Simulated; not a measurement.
## Molecular dynamics of CH₄OSSi (part 1 of 3)

The run: molecular dynamics of CH₄OSSi (disordered cell, 24 atoms in the cell). Method and program: DFT r2SCAN-D3(BJ), scalar-relativistic, plane waves, PAW, no spin polarisation.

It belongs to a series of runs on one base structure; here: dynamics from the start. Figures and captions count atoms from 1; the log counts them from 0 in places.

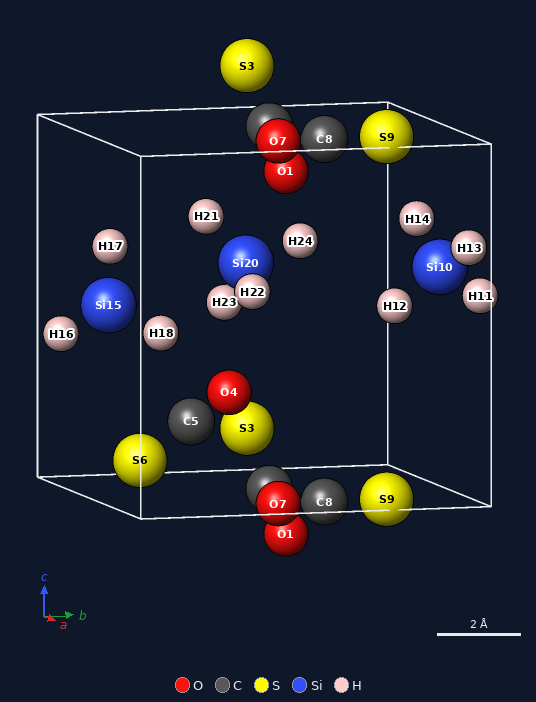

Figure 1. The input geometry (spheres-only view of the cell of the calculation, seen slightly off an axis; atoms are numbered from 1 in the order of the input).

### The input
```yaml
accuracy: low
crystal:
  lattice:
    - [8.804423, 0.0, 0.0]
    - [0.0, 8.804423, 0.0]
    - [0.0, 0.0, 8.804423]
  atoms:
    - { symbol: O, position: [0.40126605, 0.59113746, -0.13044976] }
    - { symbol: C, position: [0.37627313, 0.55077397, -0.00763801] }
    - { symbol: S, position: [0.34342256, 0.49676836, 0.15760648] }
    - { symbol: O, position: [0.71215888, 0.33695118, 0.30456067] }
    - { symbol: C, position: [0.68161448, 0.23751265, 0.22427497] }
    - { symbol: S, position: [0.63993586, 0.10354041, 0.11647205] }
    - { symbol: O, position: [0.92817805, 0.41348286, 0.02025518] }
    - { symbol: C, position: [0.9291188, 0.54496851, 0.02125934] }
    - { symbol: S, position: [0.93072527, 0.72182971, 0.02192018] }
    - { symbol: Si, position: [0.75032456, 0.92713418, 0.63472518] }
    - { symbol: H, position: [0.69510612, 1.05838555, 0.54434033] }
    - { symbol: H, position: [0.76644003, 0.79317863, 0.53385924] }
    - { symbol: H, position: [0.89905003, 0.96583341, 0.70370094] }
    - { symbol: H, position: [0.63855509, 0.89403447, 0.75624324] }
    - { symbol: Si, position: [0.31926692, 0.10855876, 0.50724976] }
    - { symbol: H, position: [0.36084612, -0.0395466, 0.4386238] }
    - { symbol: H, position: [0.34891279, 0.10396539, 0.67319025] }
    - { symbol: H, position: [0.41206965, 0.23048848, 0.43698598] }
    - { symbol: H, position: [0.15571022, 0.14088442, 0.48028747] }
    - { symbol: Si, position: [0.1294761, 0.5564559, 0.5870545] }
    - { symbol: H, position: [0.10159712, 0.45110392, 0.71547687] }
    - { symbol: H, position: [0.28428693, 0.52964326, 0.52650835] }
    - { symbol: H, position: [0.01632924, 0.52813334, 0.46575106] }
    - { symbol: H, position: [0.11668839, 0.71537628, 0.64090931] }
basis:
  ecutwfc: 500.0
kpoints:
  mp_grid: { grid: [1, 1, 1] }
hamiltonian:
  xc: r2scan
  dispersion: d3bj
scf:
  occupations: { method: fermi_dirac, width: 0.05 }
  lower_state_search: "off"
md:
  timestep: 0.5
  n_steps: 50
  ensemble: nvt_langevin
  temperature: 1500.0
  initial_velocities: maxwell_boltzmann
  seed: 689498
  friction: 0.02
```

Run on 1 thread of Intel Xeon (Granite Rapids), 16 GiB of memory available, shared host.

Command:
```bash
dft run input.yaml --threads 1 --pin off --max-ram 3072MiB --backend cpu --events-out ev --progress --plain --runs-dir out
```

### Output
```
Warning: md: disabling space-group detection — thermal motion breaks the input geometry's symmetry, so no spatial operation reduces the k-mesh or symmetrises the density; time reversal is kept, so that k and −k are solved as one point where they differ and the mesh holds both, and exact exchange and, on two spinor components, a DFT+U term hold to it where the run has them: on two components no moment then forms, and a state that bears one, which a typed moment (crystal.atoms[].spin; refused beside efield: under a hybrid functional) reaches, can lie lower, under hf by electronvolts; crystal.symmetry.detect: false (a key that needs symmetry detection or time reversal refuses this as the deck is read) with time_reversal: false beside it drops time reversal too
Warning: the engine holds no damping parameters fitted to this dispersion correction and functional, so the run takes those fitted to r2scan beside the three-body term, which d3bj leaves out (hamiltonian.dispersion, under Limitations)
settings of this run that can trade accuracy for cost: accuracy: low. Do not mix this run's numbers with those of runs without the same settings; the input reference describes each key
Engine: dft, x86_64-unknown-linux-gnu
Pseudopotentials: kind: paw
Pseudopotential: O, paw, valence charge 6, recommended cutoff 500 eV (meta_gga), O.paw
Pseudopotential: C, paw, valence charge 4, recommended cutoff 500 eV (meta_gga), C.paw
Pseudopotential: S, paw, valence charge 6, recommended cutoff 500 eV (meta_gga), S.paw
Pseudopotential: Si, paw, valence charge 4, recommended cutoff 500 eV (meta_gga), Si.paw
Pseudopotential: H, paw, valence charge 1, recommended cutoff 500 eV (meta_gga), H.paw
Functional definition: r2SCAN
  parameter k0 = 0.174
  parameter k1 = 0.065
  parameter a1 = 4.9479
  exchange = r2scan_x(k0 = k0, k1 = k1, a1 = a1)
  correlation = r2scan_c
Crystal: 24 atoms, lattice volume = 682.500 Å³
Basis set: ecut = 500 eV, 17269 PW (Γ), exchange–correlation on 216×216×216 points (27 copies of the dense FFT grid, shifted against one another)
Bands: 60, of which v1, the nominal top of the filled ones, is band 36 counted from 1 (35 counted from 0)
Symmetry: 1 space group operations
k-points: 1
Non-local potential: O, projectors of the file, l = 0: 2, l = 1: 2, l = 2: 1
Non-local potential: C, projectors of the file, l = 0: 2, l = 1: 2, l = 2: 1
Non-local potential: S, projectors of the file, l = 0: 2, l = 1: 2, l = 2: 2
Non-local potential: Si, projectors of the file, l = 0: 2, l = 1: 2, l = 2: 2
Non-local potential: H, projectors of the file, l = 0: 2, l = 1: 1
PAW form: soft (Blöchl's): semilocal exchange-correlation on the pseudo side does not see the compensation charge
PAW frozen core: O, regenerated for the run's functional (the file was generated under x = pbe(κ = 0.804, μ = 0.2195149727645171), c = pbe(β = 0.06672455060314922))
PAW frozen core: C, regenerated for the run's functional (the file was generated under x = pbe(κ = 0.804, μ = 0.2195149727645171), c = pbe(β = 0.06672455060314922))
PAW frozen core: S, regenerated for the run's functional (the file was generated under x = pbe(κ = 0.804, μ = 0.2195149727645171), c = pbe(β = 0.06672455060314922))
PAW frozen core: Si, regenerated for the run's functional (the file was generated under x = pbe(κ = 0.804, μ = 0.2195149727645171), c = pbe(β = 0.06672455060314922))
PAW one-centre angular grid: O, 302 points (default); XC on 160 Gauss nodes
PAW one-centre angular grid: C, 302 points (default); XC on 239 of its mesh's 2573 points in the sphere
PAW one-centre angular grid: S, 302 points (default); XC on 160 Gauss nodes
PAW one-centre angular grid: Si, 302 points (default); XC on 160 Gauss nodes
PAW one-centre angular grid: H, 302 points (default); XC on 160 Gauss nodes
Initial density: superposition of atomic densities (neutral atoms: chi_scale 0, normalization atom), corrected by the library's trained network
Initial wavefunctions: pseudopotential atomic-orbital guess
Functional: x = r2scan, c = r2scan; τ floored in thin density (d = 2e-4 eV/Å³)
SCF iter   1: F=-7283.763892 eV  HF=-7284.202660 eV  |F-HF|=4.39e-1  |Δ(HF+E_count)|=         —  Δρ=6.50e-3  dr2=3.77e-1  dr2_τ=1.09e0  ethr=1.77e-3  ⟨swp⟩=8.0  Hψ=341  notcnv=0  defer=5
preconditioner: auto → Resta (q_TF=auto, 1.875 Å⁻¹)  ε∞=2.0  [insulator: Δε(μ)=5.780 eV  Ē_g=11.654 eV  σ=0.050 eV  W_gap=1.00  n_scr=80 (ndim 8)  ℏωp=11.5 eV  f_vac=0.385  D(μ)=0.00/eV (n_scr^D=0)  ε∞_Penn≈2.0  vacuum switching on, ρ_ref=9.9e-3 e/Å³]
SCF iter   2: F=-7283.925279 eV  HF=-7283.957661 eV  |F-HF|=3.24e-2  |Δ(HF+E_count)|=   2.45e-1  Δρ=3.16e-3  dr2=5.54e-2  dr2_τ=1.82e-2  ethr=5.23e-4  ⟨swp⟩=3.0  Hψ=123  notcnv=0  defer=17
SCF iter   3: F=-7283.949066 eV  HF=-7283.950224 eV  |F-HF|=1.16e-3  |Δ(HF+E_count)|=   7.44e-3  Δρ=1.28e-3  dr2=8.84e-3  dr2_τ=5.80e-4  ethr=7.70e-5  ⟨swp⟩=2.0  Hψ=90  notcnv=0  defer=4
automatic band count: iteration 3 solves 47 bands in place of 60: the levels show a gap, and the empty bands left out lie too high to hold charge; the band table lists the bands solved (type scf.n_extra_bands for more)
SCF iter   4: F=-7283.949872 eV  HF=-7283.951523 eV  |F-HF|=1.65e-3  |Δ(HF+E_count)|=   1.30e-3  Δρ=6.70e-4  dr2=3.21e-3  dr2_τ=2.42e-4  ethr=1.23e-5  ⟨swp⟩=2.0  Hψ=82  notcnv=0  defer=4
SCF iter   5: F=-7283.951635 eV  HF=-7283.951417 eV  |F-HF|=2.18e-4  |Δ(HF+E_count)|=   1.06e-4  Δρ=1.91e-4  dr2=1.63e-4  dr2_τ=1.24e-5  ethr=4.46e-6  ⟨swp⟩=3.0  Hψ=96  notcnv=0  defer=4
SCF iter   6: F=-7283.951666 eV  HF=-7283.951651 eV  |F-HF|=1.53e-5  |Δ(HF+E_count)|=   2.34e-4  Δρ=5.44e-5  dr2=2.37e-5  dr2_τ=1.30e-6  ethr=2.26e-7  ⟨swp⟩=2.0  Hψ=77  notcnv=0  defer=4
SCF iter   7: F=-7283.951934 eV  HF=-7283.951934 eV  |F-HF|=5.96e-7  |Δ(HF+E_count)|=   2.83e-4  Δρ=2.73e-5  dr2=7.30e-6  dr2_τ=5.81e-7  ethr=3.29e-8  ⟨swp⟩=2.0  Hψ=82  notcnv=0  defer=4
SCF iter   8: F=-7283.951938 eV  HF=-7283.951937 eV  |F-HF|=1.21e-6  |Δ(HF+E_count)|=   2.70e-6  Δρ=8.56e-6  dr2=4.27e-7  dr2_τ=3.09e-8  ethr=1.01e-8  ⟨swp⟩=2.0  Hψ=76  notcnv=0  defer=4
SCF iter   9: F=-7283.951939 eV  HF=-7283.951939 eV  |F-HF|=6.99e-8  |Δ(HF+E_count)|=   1.45e-6  Δρ=4.05e-6  dr2=1.36e-7  dr2_τ=1.39e-8  ethr=5.92e-10  ⟨swp⟩=2.0  Hψ=79  notcnv=0  defer=4
SCF iter  10: F=-7283.951939 eV  HF=-7283.951939 eV  |F-HF|=4.11e-9  |Δ(HF+E_count)|=   2.13e-9  Δρ=8.35e-7  dr2=5.28e-9  dr2_τ=6.88e-10  ethr=3.33e-11  ⟨swp⟩=3.0  Hψ=199  notcnv=0
SCF 1 converged in 10 iterations: F = -7283.951939 eV  dr2 = 5.28e-9
  greatest PAW one-centre occupation: 0.892 electrons in one spin orbital (limit 2), on the O atom at site 3 (counted from 0), in its partial waves of l = 0
md step     0: t =     0.00 fs  T =  1437.5 K  F+E_penalty+E_count = -7283.95193861 eV  E_kin = 4.459470 eV  (10 SCF iters)
Initial density: handed on by an earlier stage of this run
Initial wavefunctions: those handed on with the density
iter 1 solved again at ethr=4.81e-5 eV; its pass at ethr=3.10e-3 eV (dr2=3.46e-2 eV) is discarded
SCF iter   1: F=-7283.870626 eV  HF=-7283.890709 eV  |F-HF|=2.01e-2  |Δ(HF+E_count)|=         —  Δρ=2.73e-3  dr2=3.65e-2  dr2_τ=2.99e-2  ethr=4.81e-5  ⟨swp⟩=3.0  Hψ=305  notcnv=0
automatic band count: iteration 1 solves 47 bands in place of 60: the levels show a gap, and the empty bands left out lie too high to hold charge; the band table lists the bands solved (type scf.n_extra_bands for more)
[...]
preconditioner: auto → Resta (q_TF=auto, 1.875 Å⁻¹)  ε∞=2.2  [insulator: Δε(μ)=5.703 eV  Ē_g=10.553 eV  σ=0.050 eV  W_gap=1.00  n_scr=80 (ndim 8)  ℏωp=11.5 eV  f_vac=0.378  D(μ)=0.00/eV (n_scr^D=0)  ε∞_Penn≈2.2  vacuum switching on, ρ_ref=8.1e-3 e/Å³]
  greatest PAW one-centre occupation: 0.893 electrons in one spin orbital (limit 2), on the O atom at site 6 (counted from 0), in its partial waves of l = 0
md step     1: t =     0.50 fs  T =  1462.4 K  F+E_penalty+E_count = -7283.87843750 eV  E_kin = 4.536571 eV  (9 SCF iters)
[... from here on the SCF iterations and repeated set-up lines of each step are left out, up to the last step ...]
md step     2: t =     1.00 fs  T =  1481.3 K  F+E_penalty+E_count = -7283.66369790 eV  E_kin = 4.595442 eV  (9 SCF iters)
md step     3: t =     1.50 fs  T =  1423.4 K  F+E_penalty+E_count = -7283.34062429 eV  E_kin = 4.415673 eV  (9 SCF iters)
md step     4: t =     2.00 fs  T =  1201.9 K  F+E_penalty+E_count = -7282.97105948 eV  E_kin = 3.728608 eV  (9 SCF iters)
md step     5: t =     2.50 fs  T =  1060.1 K  F+E_penalty+E_count = -7282.61276875 eV  E_kin = 3.288629 eV  (6 SCF iters)
md step     6: t =     3.00 fs  T =   929.5 K  F+E_penalty+E_count = -7282.30363255 eV  E_kin = 2.883499 eV  (7 SCF iters)
md step     7: t =     3.50 fs  T =   893.3 K  F+E_penalty+E_count = -7282.07198194 eV  E_kin = 2.771324 eV  (7 SCF iters)
md step     8: t =     4.00 fs  T =   875.2 K  F+E_penalty+E_count = -7281.91610388 eV  E_kin = 2.715125 eV  (7 SCF iters)
md step     9: t =     4.50 fs  T =   858.1 K  F+E_penalty+E_count = -7281.84365938 eV  E_kin = 2.661902 eV  (6 SCF iters)
md step    10: t =     5.00 fs  T =   930.3 K  F+E_penalty+E_count = -7281.85162133 eV  E_kin = 2.885887 eV  (9 SCF iters)
md step    11: t =     5.50 fs  T =   988.5 K  F+E_penalty+E_count = -7281.91801655 eV  E_kin = 3.066534 eV  (7 SCF iters)
md step    12: t =     6.00 fs  T =  1036.3 K  F+E_penalty+E_count = -7282.01404357 eV  E_kin = 3.215002 eV  (7 SCF iters)
md step    13: t =     6.50 fs  T =  1098.7 K  F+E_penalty+E_count = -7282.09853564 eV  E_kin = 3.408450 eV  (7 SCF iters)
md step    14: t =     7.00 fs  T =  1153.7 K  F+E_penalty+E_count = -7282.15354087 eV  E_kin = 3.579094 eV  (7 SCF iters)
md step    15: t =     7.50 fs  T =  1146.5 K  F+E_penalty+E_count = -7282.18324374 eV  E_kin = 3.556781 eV  (6 SCF iters)
md step    16: t =     8.00 fs  T =  1139.2 K  F+E_penalty+E_count = -7282.18274644 eV  E_kin = 3.534142 eV  (7 SCF iters)
md step    17: t =     8.50 fs  T =  1102.0 K  F+E_penalty+E_count = -7282.13657850 eV  E_kin = 3.418698 eV  (6 SCF iters)
md step    18: t =     9.00 fs  T =  1015.0 K  F+E_penalty+E_count = -7282.04080381 eV  E_kin = 3.148663 eV  (7 SCF iters)
md step    19: t =     9.50 fs  T =  1028.6 K  F+E_penalty+E_count = -7281.89858791 eV  E_kin = 3.190872 eV  (6 SCF iters)
md step    20: t =    10.00 fs  T =  1032.8 K  F+E_penalty+E_count = -7281.68979059 eV  E_kin = 3.204082 eV  (9 SCF iters)
md step    21: t =    10.50 fs  T =   943.1 K  F+E_penalty+E_count = -7281.43127736 eV  E_kin = 2.925798 eV  (7 SCF iters)
md step    22: t =    11.00 fs  T =   835.3 K  F+E_penalty+E_count = -7281.16984971 eV  E_kin = 2.591314 eV  (6 SCF iters)
md step    23: t =    11.50 fs  T =   821.8 K  F+E_penalty+E_count = -7280.94619915 eV  E_kin = 2.549400 eV  (7 SCF iters)
md step    24: t =    12.00 fs  T =   796.7 K  F+E_penalty+E_count = -7280.79918610 eV  E_kin = 2.471536 eV  (7 SCF iters)
md step    25: t =    12.50 fs  T =   770.5 K  F+E_penalty+E_count = -7280.76026217 eV  E_kin = 2.390385 eV  (7 SCF iters)
md step    26: t =    13.00 fs  T =   744.4 K  F+E_penalty+E_count = -7280.83400115 eV  E_kin = 2.309278 eV  (7 SCF iters)
md step    27: t =    13.50 fs  T =   751.8 K  F+E_penalty+E_count = -7280.99140911 eV  E_kin = 2.332154 eV  (6 SCF iters)
md step    28: t =    14.00 fs  T =   813.5 K  F+E_penalty+E_count = -7281.19676570 eV  E_kin = 2.523633 eV  (6 SCF iters)
md step    29: t =    14.50 fs  T =   858.4 K  F+E_penalty+E_count = -7281.43306652 eV  E_kin = 2.662837 eV  (6 SCF iters)
md step    30: t =    15.00 fs  T =   925.7 K  F+E_penalty+E_count = -7281.68228865 eV  E_kin = 2.871772 eV  (9 SCF iters)
md step    31: t =    15.50 fs  T =  1033.7 K  F+E_penalty+E_count = -7281.91974296 eV  E_kin = 3.206816 eV  (7 SCF iters)
md step    32: t =    16.00 fs  T =  1087.1 K  F+E_penalty+E_count = -7282.10087701 eV  E_kin = 3.372562 eV  (7 SCF iters)
md step    33: t =    16.50 fs  T =  1228.8 K  F+E_penalty+E_count = -7282.21392878 eV  E_kin = 3.812061 eV  (7 SCF iters, 3 dispersion substeps)
md step    34: t =    17.00 fs  T =  1226.8 K  F+E_penalty+E_count = -7282.26856211 eV  E_kin = 3.805744 eV  (7 SCF iters, 3 dispersion substeps)
md step    35: t =    17.50 fs  T =  1211.6 K  F+E_penalty+E_count = -7282.26590795 eV  E_kin = 3.758756 eV  (7 SCF iters, 3 dispersion substeps)
md step    36: t =    18.00 fs  T =  1200.9 K  F+E_penalty+E_count = -7282.21626920 eV  E_kin = 3.725633 eV  (7 SCF iters, 3 dispersion substeps)
md step    37: t =    18.50 fs  T =  1124.0 K  F+E_penalty+E_count = -7282.14487887 eV  E_kin = 3.486936 eV  (6 SCF iters, 3 dispersion substeps)
md step    38: t =    19.00 fs  T =  1090.8 K  F+E_penalty+E_count = -7282.07653650 eV  E_kin = 3.383967 eV  (7 SCF iters, 3 dispersion substeps)
md step    39: t =    19.50 fs  T =  1107.3 K  F+E_penalty+E_count = -7282.03546815 eV  E_kin = 3.435071 eV  (7 SCF iters, 3 dispersion substeps)
md step    40: t =    20.00 fs  T =  1090.2 K  F+E_penalty+E_count = -7282.02440313 eV  E_kin = 3.382018 eV  (9 SCF iters, 3 dispersion substeps)
md step    41: t =    20.50 fs  T =  1055.8 K  F+E_penalty+E_count = -7282.03996737 eV  E_kin = 3.275363 eV  (7 SCF iters, 3 dispersion substeps)
md step    42: t =    21.00 fs  T =   998.6 K  F+E_penalty+E_count = -7282.08321923 eV  E_kin = 3.098019 eV  (7 SCF iters, 3 dispersion substeps)
md step    43: t =    21.50 fs  T =  1060.3 K  F+E_penalty+E_count = -7282.13689178 eV  E_kin = 3.289416 eV  (7 SCF iters, 3 dispersion substeps)
md step    44: t =    22.00 fs  T =  1095.7 K  F+E_penalty+E_count = -7282.18907693 eV  E_kin = 3.399139 eV  (7 SCF iters, 3 dispersion substeps)
md step    45: t =    22.50 fs  T =  1179.0 K  F+E_penalty+E_count = -7282.24364467 eV  E_kin = 3.657611 eV  (6 SCF iters, 3 dispersion substeps)
md step    46: t =    23.00 fs  T =  1221.8 K  F+E_penalty+E_count = -7282.30485260 eV  E_kin = 3.790444 eV  (6 SCF iters, 3 dispersion substeps)
md step    47: t =    23.50 fs  T =  1248.8 K  F+E_penalty+E_count = -7282.36111834 eV  E_kin = 3.874184 eV  (7 SCF iters, 3 dispersion substeps)
md step    48: t =    24.00 fs  T =  1318.6 K  F+E_penalty+E_count = -7282.38910673 eV  E_kin = 4.090467 eV  (7 SCF iters, 3 dispersion substeps)
md step    49: t =    24.50 fs  T =  1357.4 K  F+E_penalty+E_count = -7282.37917657 eV  E_kin = 4.211051 eV  (7 SCF iters, 3 dispersion substeps)
automatic band count: iteration 1 solves 44 bands in place of 60: the levels show a gap, and the empty bands left out lie too high to hold charge; the band table lists the bands solved (type scf.n_extra_bands for more)
preconditioner: auto → Resta (q_TF=auto, 1.875 Å⁻¹)  ε∞=2.4  [insulator: Δε(μ)=5.142 eV  Ē_g=9.819 eV  σ=0.050 eV  W_gap=1.00  n_scr=80 (ndim 8)  ℏωp=11.5 eV  f_vac=0.381  D(μ)=0.00/eV (n_scr^D=0)  ε∞_Penn≈2.4  vacuum switching on, ρ_ref=7.0e-3 e/Å³]
[...]
md step    50: t =    25.00 fs  T =  1335.8 K  F+E_penalty+E_count = -7282.33727929 eV  E_kin = 4.144031 eV  (9 SCF iters, 3 dispersion substeps)
iter 1 solved again at ethr=1.71e-11 eV; its pass at ethr=3.10e-3 eV (dr2=1.23e-8 eV) is discarded
SCF iter   1: F=-7282.337279 eV  HF=-7282.337279 eV  |F-HF|=6.98e-9  |Δ(HF+E_count)|=         —  Δρ=1.31e-6  dr2=1.22e-8  dr2_τ=1.02e-9  ethr=1.71e-11  ⟨swp⟩=5.0  Hψ=314  notcnv=0
preconditioner: auto → Resta (q_TF=auto, 1.875 Å⁻¹)  ε∞=2.0  [insulator: Δε(μ)=5.158 eV  Ē_g=11.499 eV  σ=0.050 eV  W_gap=1.00  n_scr=80 (ndim 8)  ℏωp=11.5 eV  f_vac=0.381  D(μ)=0.00/eV (n_scr^D=0)  ε∞_Penn≈2.0  vacuum switching on, ρ_ref=9.6e-3 e/Å³]
SCF iter   2: F=-7282.337279 eV  HF=-7282.337279 eV  |F-HF|=3.61e-9  |Δ(HF+E_count)|=   7.55e-9  Δρ=6.86e-7  dr2=3.63e-9  dr2_τ=4.47e-10  ethr=1.70e-11  ⟨swp⟩=4.0  Hψ=172  notcnv=0
SCF 52 converged in 2 iterations: F = -7282.337279 eV  dr2 = 3.63e-9
```

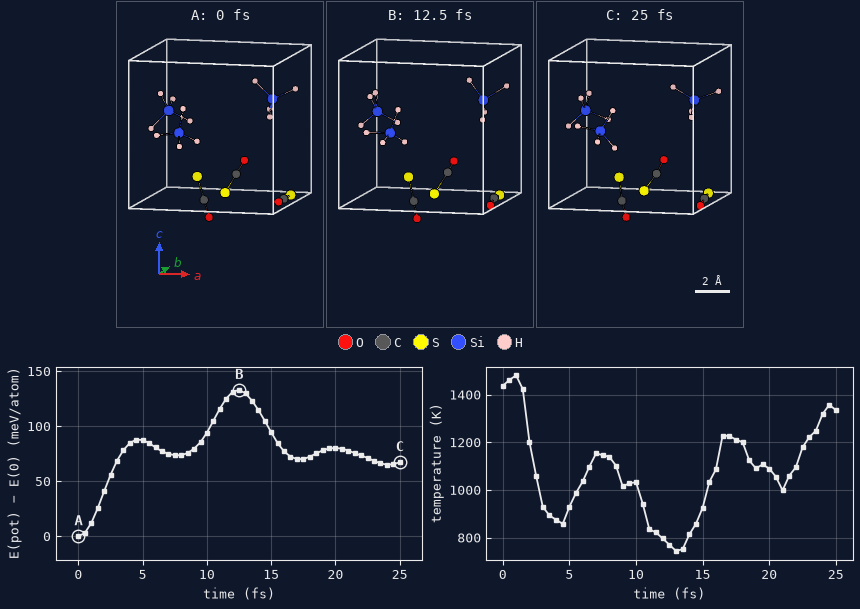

Figure 2. Frames of the molecular dynamics (ball-and-stick, simulation cell, seen slightly off an axis) above the curves, on which the letters mark them. The trajectory kept here has 51 frames over 25 fs. The temperature starts at 1438 K, ranges from 744 to 1481 K and averages 1082 K over the second half. The potential energy ends 67.3 meV/atom above its first value. With the common drift removed, the root-mean-square displacement is 0.37 Å, and H22 has moved furthest (0.69 Å).

```
SCF converged after 2 iterations
Free energy (F): -7282.337279 eV
Harris-Foulkes:  -7282.337279 eV  (|F-HF|=3.61e-9)
Internal energy: -7282.337279 eV  (E = F + TS)
E sigma→0 (E₀):  -7282.337279 eV
Fermi energy:    -1.960192 eV
```

Time and hardware: the r2SCAN-D3(BJ) dynamics run behind this (24 atoms in its input) took 12 min of wall time on one thread of Intel Xeon 6975P-C (Granite Rapids). The machine was shared, and the program was a development build.
